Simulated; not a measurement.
# Ti2Ge6Mo: further runs on a relaxed guess, part 3 of 3

This session takes a relaxed cell of Ti2Ge6Mo and sets out to see whether it has a gap, which orbitals make up the states near it and how charge is shared, tighten the relaxation, compute its phonons and repeat the electronic structure at other levels of theory.

DFT PBE, scalar-relativistic, plane waves, PAW. The steps go on from the part before.

### 4 Linear response at Γ

input.yaml

```yaml
crystal:
  lattice:
    - [0.0, 4.2430763157, 7.1417900681]
    - [2.3754098474, 0.0, 7.1417900681]
    - [2.3754098474, 4.2430763157, 0.0]
  atoms:
    - { symbol: Ti, position: [0.6690315349, 0.6690315349, 0.3309684651] }
    - { symbol: Ti, position: [0.3309684651, 0.3309684651, 0.6690315349] }
    - { symbol: Ge, position: [0.0016499783, 0.3268016615, 0.6731983385] }
    - { symbol: Ge, position: [0.3377101842, 0.6622898158, 0.3377101842] }
    - { symbol: Ge, position: [0.6731983385, 0.9983500217, 0.0016499783] }
    - { symbol: Ge, position: [0.3268016615, 0.0016499783, 0.9983500217] }
    - { symbol: Ge, position: [0.6622898158, 0.3377101842, 0.6622898158] }
    - { symbol: Ge, position: [0.9983500217, 0.6731983385, 0.3268016615] }
    - { symbol: Mo, position: [0.0, 0.0, 0.0] }
basis:
  ecutwfc: 420
kpoints:
  mp_grid: { grid: [10, 10, 10] }
hamiltonian:
  xc: pbe
scf:
  occupations: { method: fermi_dirac, width: 0.15 }
output:
  eigenvalues: true
phonons:
  method: dfpt
  eigenvectors: true
```

On the command line:

```console
dft run input.yaml --threads 4 --pin off --max-ram 8192MiB --backend cpu --events-out ev --progress --plain --runs-dir out
```

The log of the run:

```text
Warning: RAYON_NUM_THREADS=4 ignored (pool sized by the plan → 4); use --threads N
band count auto-derived: 75 (N_el = 122.0; filled up to band 61; 74 by the electrons, moments and atoms)
zone centre: on kpoints.mp_grid the ground state, and the responses unless they are solved on pairs of k-points, stand on 282 of the mesh's 1000 k-points, reduced under 2 symmetry operations, with k and −k counted as one. Each operation leaves every solved displacement unchanged or reverses it
[... 10 set-up lines as earlier in the session ...]
Crystal: 9 atoms, lattice volume = 143.965 Å³
Basis set: ecut = 420 eV, 2779 PW (Γ), exchange–correlation on 120×120×120 points (8 copies of the dense FFT grid, shifted against one another)
Bands: 75, of which v1, the nominal top of the filled ones, is band 61 counted from 1 (60 counted from 0)
[... 1 set-up line as earlier in the session ...]
k-points: 282 of 1000 (irreducible under 2 space group operations, time reversal used)
[... 10 set-up lines as earlier in the session ...]
SCF iter   1: F=—  HF=-35727.637563 eV  |F-HF|=—  |Δ(HF+E_count)|=         —  Δρ=5.02e-3  dr2=2.81e-2  ethr=1.77e-3  ⟨swp⟩=5.7  Hψ=69944  notcnv=0
preconditioner: auto → Kerker (q_TF=auto, 2.654 Å⁻¹)  [metal: Δε(μ)=0.006 eV  Ē_g=18.987 eV  σ=0.150 eV  W_gap=0.01  n_scr=42 (ndim 8)  ℏωp=30.6 eV  f_vac=0.000  D(μ)=4.52/eV (n_scr^D=30)]
SCF iter   2: F=—  HF=-35727.637268 eV  |F-HF|=—  |Δ(HF+E_count)|=   2.95e-4  Δρ=2.87e-3  dr2=1.09e-2  ethr=2.31e-5  ⟨swp⟩=2.0  Hψ=27497  notcnv=0
SCF iter   3: F=—  HF=-35727.635953 eV  |F-HF|=—  |Δ(HF+E_count)|=   1.32e-3  Δρ=4.28e-4  dr2=4.02e-4  ethr=8.96e-6  ⟨swp⟩=2.0  Hψ=25594  notcnv=0
SCF iter   4: F=—  HF=-35727.635864 eV  |F-HF|=—  |Δ(HF+E_count)|=   8.89e-5  Δρ=1.82e-4  dr2=4.83e-5  ethr=3.30e-7  ⟨swp⟩=2.0  Hψ=32305  notcnv=0
SCF iter   5: F=—  HF=-35727.635834 eV  |F-HF|=—  |Δ(HF+E_count)|=   3.02e-5  Δρ=6.63e-5  dr2=5.79e-6  ethr=3.96e-8  ⟨swp⟩=2.0  Hψ=32838  notcnv=0
SCF iter   6: F=—  HF=-35727.635880 eV  |F-HF|=—  |Δ(HF+E_count)|=   4.65e-5  Δρ=1.32e-5  dr2=1.84e-7  ethr=4.75e-9  ⟨swp⟩=2.1  Hψ=25756  notcnv=0
SCF iter   7: F=—  HF=-35727.635880 eV  |F-HF|=—  |Δ(HF+E_count)|=   5.71e-8  Δρ=2.62e-6  dr2=1.24e-8  ethr=1.51e-10  ⟨swp⟩=2.1  Hψ=36602  notcnv=0
SCF iter   8: F=—  HF=-35727.635880 eV  |F-HF|=—  |Δ(HF+E_count)|=  2.69e-10  Δρ=6.80e-7  dr2=7.86e-10  ethr=1.02e-11  ⟨swp⟩=2.0  Hψ=34946  notcnv=0
SCF iter   9: F=—  HF=-35727.635880 eV  |F-HF|=—  |Δ(HF+E_count)|=  1.24e-10  Δρ=3.83e-7  dr2=2.81e-10  ethr=1.00e-12  ⟨swp⟩=2.0  Hψ=34236  notcnv=0
SCF iter  10: F=—  HF=-35727.635880 eV  |F-HF|=—  |Δ(HF+E_count)|=  1.82e-10  Δρ=1.15e-7  dr2=3.76e-11  ethr=1.00e-12  ⟨swp⟩=2.0  Hψ=24068  notcnv=0
SCF iter  11: F=-35727.635880 eV  HF=-35727.635880 eV  |F-HF|=0.00e0  |Δ(HF+E_count)|=  7.28e-12  Δρ=3.30e-8  dr2=3.35e-12  ethr=1.00e-12  ⟨swp⟩=5.1  Hψ=78810  notcnv=0
SCF 1 converged in 11 iterations: F = -35727.635880 eV  dr2 = 3.35e-12
DFPT response loops at Γ: preconditioner auto → Kerker (q_TF=auto, 2.654 Å⁻¹) (partly filled bands, converged f_vac=0.000); β = 1.00, the filter's whole step (`scf.mixing.beta` (0.50) is not read by the response loops under this deck's `scf.mixing.preconditioner`; to damp them name `kerker` or `kerker_dos`, under which they read `scf.mixing.beta`, and type it under 1.00, their step now; both keys bind the ground state too); Broyden in place of MSR1
the run's response loops start from zero, take more passes and end by a threshold: the memory limit or budget leaves too little room for the subspace of the ground state's own states beside the solves, or none could be made (phonons.method)
```

Wall time 32 min (4 threads of Arm Neoverse V2, shared host).

Time ran out before the run ended; nothing from it is used below.

### 5 Level of theory: LDA

input.yaml

```yaml
crystal:
  lattice:
    - [0.0, 4.2423831, 7.1422552]
    - [2.3717241, 0.0, 7.1422552]
    - [2.3717241, 4.2423831, 0.0]
  atoms:
    - { symbol: Ti, position: [0.669691, 0.669691, 0.330309] }
    - { symbol: Ti, position: [0.330309, 0.330309, 0.669691] }
    - { symbol: Ge, position: [0.001888, 0.32648, 0.67352] }
    - { symbol: Ge, position: [0.337875, 0.662125, 0.337875] }
    - { symbol: Ge, position: [0.67352, 0.998112, 0.001888] }
    - { symbol: Ge, position: [0.32648, 0.001888, 0.998112] }
    - { symbol: Ge, position: [0.662125, 0.337875, 0.662125] }
    - { symbol: Ge, position: [0.998112, 0.67352, 0.32648] }
    - { symbol: Mo, position: [0.0, 0.0, 0.0] }
basis:
  ecutwfc: 420
kpoints:
  mp_grid: { grid: [10, 10, 10] }
  band_path:
    path:
      - [[0.0, 0.0, 0.0], [0.5, 0.0, 0.5], [1.0, 0.5, 0.5], [0.5, 0.5, 0.0], [0.0, 0.0, 0.0], [0.0, 0.35570305, 0.35570305]]
      - [[1.0, 0.64429695, 0.64429695], [1.0, 0.5, 0.5]]
      - [[0.5, 0.0, 0.5], [0.5, 0.19943198, 0.69943198]]
      - [[0.5, 0.80056802, 0.30056802], [0.5, 0.5, 0.0]]
    npoints: 14
hamiltonian:
  xc: lda
scf:
  occupations: { method: gaussian, width: 0.1 }
  n_extra_bands: 22
output:
  forces: true
  stress: true
  eigenvalues: true
  populations: true
  dos: { projected: true, de: 0.02, nscf_kmesh: { grid: [12, 12, 12] } }
  bader: true
  write_density: true
  write_potential: true
  elf: true
  volumetric_format: npy
```

On the command line:

```console
dft run input.yaml --threads 4 --pin off --max-ram 8192MiB --backend cpu --events-out ev --progress --plain --runs-dir out
```

The log of the run:

```text
Warning: RAYON_NUM_THREADS=4 ignored (pool sized by the plan → 4); use --threads N
scf.n_extra_bands = 22 over 61 filled bands (N_el = 122.0): the run solves 83 bands
[... 5 set-up lines as earlier in the session ...]
Functional definition: SPW92
  exchange = slater_x
  correlation = pw_c
Crystal: 9 atoms, lattice volume = 143.727 Å³
Basis set: ecut = 420 eV, 2779 PW (Γ)
Bands: 83, of which v1, the nominal top of the filled ones, is band 61 counted from 1 (60 counted from 0)
[... 2 set-up lines as earlier in the session ...]
k-points: 171 of 1000
[... 4 set-up lines as earlier in the session ...]
PAW frozen core: Ti, regenerated for the run's functional, and the local potential with it (the file was generated under x = pbe(κ = 0.804, μ = 0.2195149727645171), c = pbe(β = 0.06672455060314922))
PAW frozen core: Ge, regenerated for the run's functional, and the local potential with it (the file was generated under x = pbe(κ = 0.804, μ = 0.2195149727645171), c = pbe(β = 0.06672455060314922))
PAW frozen core: Mo, regenerated for the run's functional, and the local potential with it (the file was generated under x = pbe(κ = 0.804, μ = 0.2195149727645171), c = pbe(β = 0.06672455060314922))
[... 5 set-up lines as earlier in the session ...]
Functional: x = slater, c = lda
SCF iter   1: F=—  HF=-35040.656398 eV  |F-HF|=—  |Δ(HF+E_count)|=         —  Δρ=9.19e-3  dr2=9.29e-2  ethr=1.77e-3  ⟨swp⟩=5.0  Hψ=46093  notcnv=0  defer=876
preconditioner: auto → Kerker (q_TF=auto, 2.655 Å⁻¹)  [metal: Δε(μ)=0.004 eV  Ē_g=20.468 eV  σ=0.100 eV  W_gap=0.03  n_scr=42 (ndim 8)  ℏωp=30.7 eV  f_vac=0.000  D(μ)=4.47/eV (n_scr^D=30)]
SCF iter   2: F=—  HF=-35040.640981 eV  |F-HF|=—  |Δ(HF+E_count)|=   1.54e-2  Δρ=4.90e-3  dr2=3.18e-2  ethr=7.61e-5  ⟨swp⟩=1.7  Hψ=21708  notcnv=0  defer=1031
SCF iter   3: F=—  HF=-35040.634652 eV  |F-HF|=—  |Δ(HF+E_count)|=   6.33e-3  Δρ=1.00e-3  dr2=1.26e-3  ethr=2.61e-5  ⟨swp⟩=2.0  Hψ=14819  notcnv=0  defer=1031
SCF iter   4: F=—  HF=-35040.633664 eV  |F-HF|=—  |Δ(HF+E_count)|=   9.88e-4  Δρ=4.16e-4  dr2=3.09e-4  ethr=1.03e-6  ⟨swp⟩=2.0  Hψ=20109  notcnv=0  defer=1031
SCF iter   5: F=—  HF=-35040.633567 eV  |F-HF|=—  |Δ(HF+E_count)|=   9.71e-5  Δρ=8.22e-5  dr2=1.73e-5  ethr=2.54e-7  ⟨swp⟩=3.0  Hψ=21509  notcnv=0  defer=1031
SCF iter   6: F=—  HF=-35040.633610 eV  |F-HF|=—  |Δ(HF+E_count)|=   4.30e-5  Δρ=1.74e-5  dr2=8.05e-7  ethr=1.42e-8  ⟨swp⟩=2.0  Hψ=14870  notcnv=0  defer=1046
SCF iter   7: F=—  HF=-35040.633610 eV  |F-HF|=—  |Δ(HF+E_count)|=   7.40e-8  Δρ=8.47e-6  dr2=9.53e-8  ethr=8.20e-11  ⟨swp⟩=11.4  Hψ=93921  notcnv=0
SCF iter   8: F=-35040.633609 eV  HF=-35040.633609 eV  |F-HF|=2.00e-8  |Δ(HF+E_count)|=   1.14e-7  Δρ=2.78e-6  dr2=2.14e-8  ethr=7.81e-11  ⟨swp⟩=7.0  Hψ=70613  notcnv=0
SCF 1 converged in 8 iterations: F = -35040.633609 eV  dr2 = 2.14e-8
NSCF: frozen V_eff on 116 k-points
NSCF: frozen V_eff on 280 k-points
SCF converged after 8 iterations
Free energy (F): -35040.633609 eV
Harris-Foulkes:  -35040.633609 eV  (|F-HF|=2.00e-8)
Internal energy: -35040.610872 eV  (E = F + TS)
E sigma→0 (E₀):  -35040.622241 eV
Entropy (-TS):   -0.022738 eV (-2.526 meV/atom)
Fermi energy:    13.793629 eV
--- Per-component energies (eV) ---
  E_band       = -860.158641
  E_kinetic    = 1662.587828
  E_local      = -14418.104024  (includes V_loc(G=0)·N_el)
  E_nonlocal   = 2697.664682
  E_hartree    = 6226.249489
  E_xc         = -832.964719
  E_vxc        = -870.503697  (∫ρ·V_xc dr)
  E_paw        = -16731.070455  (= ΣΔE_a)
  E_vpaw       = -2384.308264  (= ΣTr[D̂ρ^β])
  E_aug_tail   = 0.002050  (compensation charges beyond the density's cutoff)
  E_ewald      = -13657.550398
  E_core_change = 12.574674  (= ΣΔE_core)
  E_smearing   = -0.022738  (= −TS)
  E_closure    = 0.000000  (closes the sum)
  Σ components = -35040.633609   (vs F -35040.633609, Δ=0.00e0)
--- Forces (eV/Å), atoms counted from 1 ---
  atom   1  Ti     0.00000000     0.00000000     0.00169305
  atom   2  Ti     0.00000000     0.00000000    -0.00169305
  atom   3  Ge     0.00000000     0.11373543    -0.03604569
  atom   4  Ge     0.00000000     0.08498344     0.00000000
  atom   5  Ge     0.00000000     0.11373543     0.03604569
  atom   6  Ge     0.00000000    -0.11373543    -0.03604569
  atom   7  Ge     0.00000000    -0.08498344     0.00000000
  atom   8  Ge     0.00000000    -0.11373543     0.03604569
  atom   9  Mo     0.00000000     0.00000000     0.00000000
  max |Σ_I F_I| component: 2.78e-17 eV/Å
--- Stress (GPa, compression-positive) ---
       -8.087733       0.000000       0.000000
        0.000000      -8.662055       0.000000
        0.000000       0.000000      -8.067053
  P = ⅓ Tr σ = -8.2723 GPa (-82.723 kbar)
--- Band table (eV; the first three rows and the last of 171) ---
  k-point 0: bands = ["-46.5777", "-42.1506", "-42.1411", "-20.7791", "-20.7613", "-20.6887", "-18.7990", "-18.7870", "-18.7559", "-18.7285", "-18.7042", "-18.6736", "-10.4653", "-10.4573", "-10.4331", "-10.4276", "-10.4204", "-10.4063", "-10.3960", "-10.3795", "-10.3763", "-10.3746", "-10.3172", "-10.2949", "-10.2930", "-10.2840", "-10.2817", "-10.2733", "-10.2699", "-10.2697", "-10.2634", "-10.2446", "-10.2385", "-10.2356", "-10.2354", "-10.2296", "-10.2267", "-10.2237", "-10.2197", "-10.2126", "-10.1974", "-10.1926", "1.3152", "3.9723", "3.9982", "8.1986", "8.2257", "9.0931", "9.2662", "9.4471", "9.4510", "9.8011", "10.1213", "12.1887", "12.2848", "12.3442", "12.6066", "12.8328", "12.9052", "12.9648", "13.1446", "13.4147", "15.3995", "16.6180", "16.8171", "16.8421", "16.8597", "16.8964", "17.0176", "17.0842", "17.2459", "17.2777", "17.3393", "17.4608", "17.6972", "17.8095", "17.9309", "18.4643", "18.4998", "18.5753", "18.6915", "19.8287", "21.2173"]
  k-point 1: bands = ["-46.5777", "-42.1503", "-42.1413", "-20.7792", "-20.7617", "-20.6887", "-18.7988", "-18.7874", "-18.7558", "-18.7312", "-18.7016", "-18.6740", "-10.4644", "-10.4568", "-10.4361", "-10.4313", "-10.4209", "-10.4053", "-10.3943", "-10.3777", "-10.3769", "-10.3733", "-10.3165", "-10.2976", "-10.2935", "-10.2870", "-10.2838", "-10.2762", "-10.2732", "-10.2705", "-10.2590", "-10.2454", "-10.2398", "-10.2336", "-10.2308", "-10.2265", "-10.2243", "-10.2230", "-10.2187", "-10.2136", "-10.1978", "-10.1932", "1.4110", "3.8433", "4.2757", "7.5178", "7.7413", "8.5889", "9.3348", "9.8081", "9.9273", "10.1609", "10.5727", "12.2461", "12.2581", "12.3145", "12.6438", "12.7957", "12.8544", "12.9604", "13.0625", "13.3591", "15.1680", "16.1777", "16.2319", "16.3643", "16.5911", "16.7855", "16.9194", "17.2057", "17.2377", "17.5947", "17.6442", "17.6576", "17.8013", "17.9416", "18.0370", "18.5422", "18.9923", "19.0445", "19.1930", "20.4309", "21.1554"]
  k-point 2: bands = ["-46.5777", "-42.1496", "-42.1420", "-20.7794", "-20.7627", "-20.6887", "-18.7981", "-18.7883", "-18.7555", "-18.7371", "-18.6960", "-18.6751", "-10.4625", "-10.4554", "-10.4434", "-10.4395", "-10.4220", "-10.4028", "-10.3925", "-10.3789", "-10.3746", "-10.3675", "-10.3152", "-10.3047", "-10.2950", "-10.2944", "-10.2891", "-10.2819", "-10.2770", "-10.2716", "-10.2548", "-10.2444", "-10.2407", "-10.2299", "-10.2231", "-10.2226", "-10.2196", "-10.2182", "-10.2167", "-10.2146", "-10.1986", "-10.1945", "1.6948", "3.8588", "4.6769", "6.5351", "6.9351", "8.0147", "9.3525", "9.8340", "10.4433", "10.9672", "11.1614", "12.0243", "12.3527", "12.4095", "12.7045", "12.8044", "12.8496", "13.0127", "13.1252", "13.3219", "14.6491", "15.5372", "15.6545", "15.9775", "16.2960", "16.5069", "16.8193", "16.9076", "17.3888", "17.4590", "17.8558", "17.9341", "18.0771", "18.2037", "18.7580", "18.9373", "19.7119", "20.2157", "20.5045", "20.9328", "21.3848"]
  k-point 170: bands = ["-46.5777", "-42.1506", "-42.1411", "-20.7791", "-20.7614", "-20.6886", "-18.7987", "-18.7873", "-18.7541", "-18.7279", "-18.7061", "-18.6742", "-10.4637", "-10.4540", "-10.4332", "-10.4273", "-10.4193", "-10.4064", "-10.3952", "-10.3795", "-10.3763", "-10.3746", "-10.3139", "-10.3019", "-10.2951", "-10.2837", "-10.2808", "-10.2771", "-10.2712", "-10.2667", "-10.2609", "-10.2492", "-10.2367", "-10.2348", "-10.2323", "-10.2300", "-10.2230", "-10.2204", "-10.2196", "-10.2133", "-10.2016", "-10.1977", "1.8993", "2.2163", "5.4281", "8.0170", "8.6557", "8.8837", "9.0679", "9.3685", "9.4173", "10.0644", "11.0641", "11.3494", "11.7626", "12.3190", "12.4574", "13.0851", "13.1540", "13.2060", "13.2539", "13.3992", "13.9384", "15.6188", "15.8388", "16.2845", "16.3876", "16.9705", "17.1048", "17.1602", "17.1746", "17.5415", "17.6118", "17.6655", "17.7938", "17.8061", "17.9063", "18.2837", "19.9804", "20.7953", "20.9323", "21.0342", "21.5327"]
--- Löwdin populations: 9 sites ---
  site symbol       q [e]
     0     Ti     11.4487
     1     Ti     11.4487
     2     Ge     14.1651
     3     Ge     14.0868
     4     Ge     14.1651
     5     Ge     14.1651
     6     Ge     14.0868
     7     Ge     14.1651
     8     Mo     13.8961
  spilling = 0.003053 (of n_electrons = 122.000000)
--- Bader charges: 9 sites ---
  site symbol  charge [e]  shift [e]
     0     Ti      1.0873     0.0047
     1     Ti      1.0873     0.0047
     2     Ge     -0.4527     0.0020
     3     Ge     -0.2929     0.0008
     4     Ge     -0.4527     0.0020
     5     Ge     -0.4527     0.0020
     6     Ge     -0.2928     0.0008
     7     Ge     -0.4527     0.0020
     8     Mo      0.2221     0.0000
  estimated error of the sums over rays = 6.8e-4 e
```

Run time: 1.9 min. Hardware: 4 threads of Arm Neoverse V2, shared host; peak memory 2.3 GiB.

Site by site:

```csv
atom,Löwdin electrons,Bader charge (e),Bader volume (Å³)
Ti1,11.45,+1.09,11.4
Ti2,11.45,+1.09,11.4
Ge3,14.17,-0.45,17.7
Ge4,14.09,-0.29,16.7
Ge5,14.17,-0.45,17.7
Ge6,14.17,-0.45,17.7
Ge7,14.09,-0.29,16.7
Ge8,14.17,-0.45,17.7
Mo9,13.90,+0.22,16.7
```

The Löwdin counts miss 0.37 of the 122 electrons, which the atomic orbitals do not span, so they are no charges.

From bands.tsv, the levels nearest the Fermi level at the path's corners, in eV from the Fermi level:

```
point  band 58  band 59  band 60  band 61  band 62  band 63  band 64  band 65
    Γ    -0.96    -0.89    -0.83    -0.65    -0.38     1.61     2.82     3.02
    Y    -0.42    -0.41    -0.21     0.28     0.32     0.72     0.86     1.48
    T    -0.09    -0.01     0.13     0.56     0.70     0.80     0.93     1.16
    Z    -0.71    -0.64    -0.59    -0.54    -0.39     0.14     1.82     2.04
    Γ    -0.96    -0.89    -0.83    -0.65    -0.38     1.61     2.82     3.02
   Σ0    -0.55    -0.51    -0.46    -0.19     1.12     1.17     1.57     1.67
   U0    -0.55    -0.51    -0.46    -0.19     1.12     1.17     1.57     1.67
    T    -0.09    -0.01     0.13     0.56     0.70     0.80     0.93     1.16
    Y    -0.42    -0.41    -0.21     0.28     0.32     0.72     0.86     1.48
   C0    -0.75    -0.46     0.19     0.29     0.47     0.54     1.17     1.79
   A0    -0.75    -0.46     0.19     0.29     0.47     0.54     1.17     1.79
    Z    -0.71    -0.64    -0.59    -0.54    -0.39     0.14     1.82     2.04
```

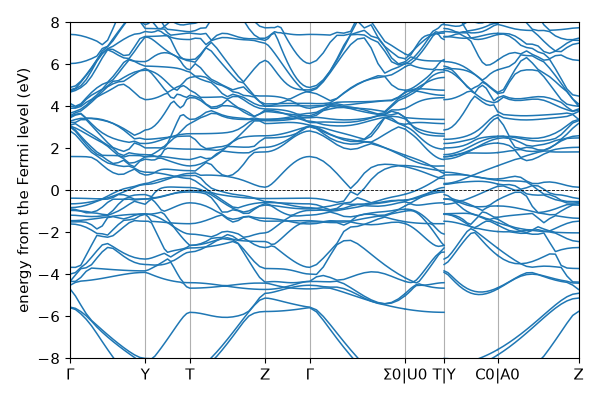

Bands along the path. Deeper bands lie below the window drawn.

States per cell in windows of 1 eV, from dos.tsv and pdos.tsv (zero at the Fermi level):

| from | to | total | Ti 3d | Ge 4s | Ge 4p | Mo 4d |
| --- | --- | --- | --- | --- | --- | --- |
| -8 | -7 | 2.14 | 0.14 | 1.22 | 0.57 | 0.14 |
| -7 | -6 | 1.61 | 0.12 | 0.98 | 0.36 | 0.11 |
| -6 | -5 | 0.80 | 0.05 | 0.38 | 0.26 | 0.06 |
| -5 | -4 | 3.15 | 0.19 | 0.14 | 2.28 | 0.31 |
| -4 | -3 | 3.15 | 0.31 | 0.31 | 2.02 | 0.36 |
| -3 | -2 | 3.86 | 0.43 | 0.47 | 2.05 | 0.66 |
| -2 | -1 | 7.14 | 1.18 | 0.42 | 3.08 | 2.18 |
| -1 | 0 | 8.51 | 3.46 | 0.26 | 3.11 | 1.43 |
| 0 | 1 | 3.64 | 2.06 | 0.16 | 0.75 | 0.59 |
| 1 | 2 | 4.82 | 2.36 | 0.54 | 0.85 | 0.96 |
| 2 | 3 | 7.87 | 4.41 | 0.74 | 1.49 | 1.07 |
| 3 | 4 | 6.05 | 2.14 | 0.73 | 2.08 | 0.63 |
| 4 | 5 | 6.00 | 1.30 | 0.38 | 3.00 | 0.44 |
| 5 | 6 | 4.72 | 0.69 | 0.21 | 2.62 | 0.27 |

A further 92 or so states lie below the table's range.

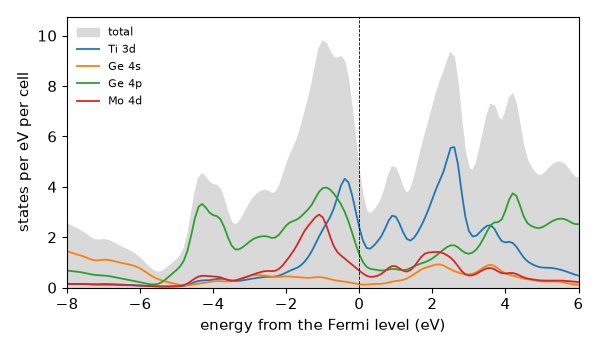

Total and projected density of states, smoothed over about 0.40 eV.

Axes a, b and c in the maps are those of this run's conventional cell (a, b, c = 4.743, 8.485, 14.285 Å).

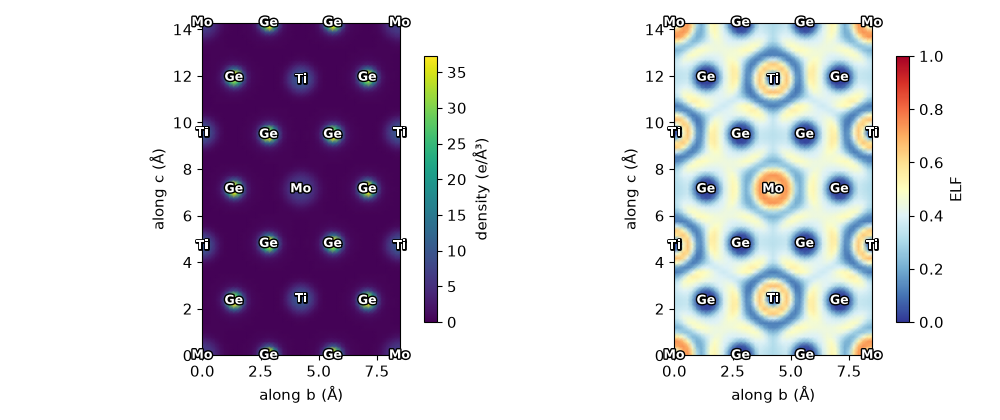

Density (left) and ELF (right) in a lattice plane of the grid's cell (edges 8.48 and 14.28 Å, at 0.000 of the third edge), which holds Ti and Ge and Mo. Only atoms in the plane are labelled; the density scale stops at 37.26 e/Å³. Both are smooth fields of the valence electrons: close to the nuclei they are not physical.

Outside the cores ELF peaks at 0.59 beside Ge, off the lines to its neighbours, 1.3 Å from Ge; 0.56 on the Ge–Ti line, 1.1 Å from Ge; 0.53 on the Ge–Mo line, 1.2 Å from Ge.

### 6 The levels side by side

```csv
level,gap (eV),pressure (GPa),CPU time,against the first
PBE,0.00,0.0,7.2 min,× 1
LDA,0.00,-8.3,7.6 min,× 1.1
```

All at the geometry relaxed with the first.

### 7 Outcome

This closing draws on all 3 parts.

| quantity | value |
| --- | --- |
| gap | none (metal) |
| states at the Fermi level | 4.61 per eV per cell |
| Bader charges | Ti +1.17, Ge -0.49 to -0.32, Mo +0.25 e |
| gap (LDA) | none (metal) |
| states at the Fermi level (LDA) | 4.71 per eV per cell |
| Bader charges (LDA) | Ti +1.09, Ge -0.45 to -0.29, Mo +0.22 e |

**Reading.** It comes out metallic. Of the projected weight within 0.25 eV of the Fermi level, the largest part is Ti 3d (52 %) and Ge 4p (30 %). Bader charges reach 1.2 e, so charge transfer in this metal is strong. All levels find a metal. At this fixed cell LDA gives -8.3 GPa, so it would relax to a smaller volume.
